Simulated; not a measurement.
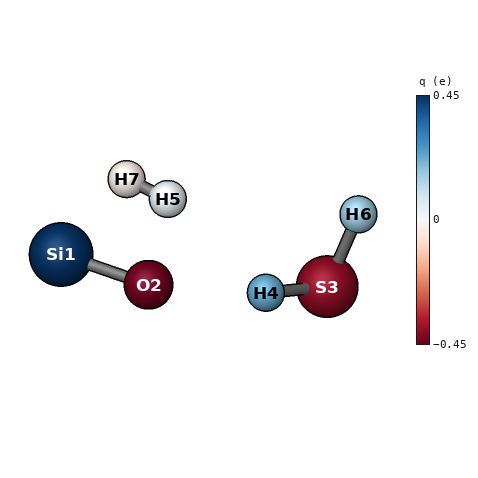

Atoms are coloured by their Mulliken charges. Computed geometry: PBE0-D4/def2-TZVP optimisation. No frequency run is at hand to confirm it as a minimum. Properties computed with RKS PBE0-D4/def2-TZVP.

Give the Mulliken charges atom by atom.

| atom | value (e) |
| --- | --- |
| Si1 | 0.44 |
| O2 | −0.44 |
| S3 | −0.40 |
| H4 | 0.23 |
| H5 | 0.03 |
| H6 | 0.16 |
| H7 | −0.03 |

Mulliken values depend strongly on the basis set and can even reverse the polarity of a bond.

The PBE0-D4/def2-TZVP run behind this (7 atoms in its input) needed 35 s (wall time) on 2 threads of Arm Neoverse N1. The host was shared with other jobs. The program was a development build.
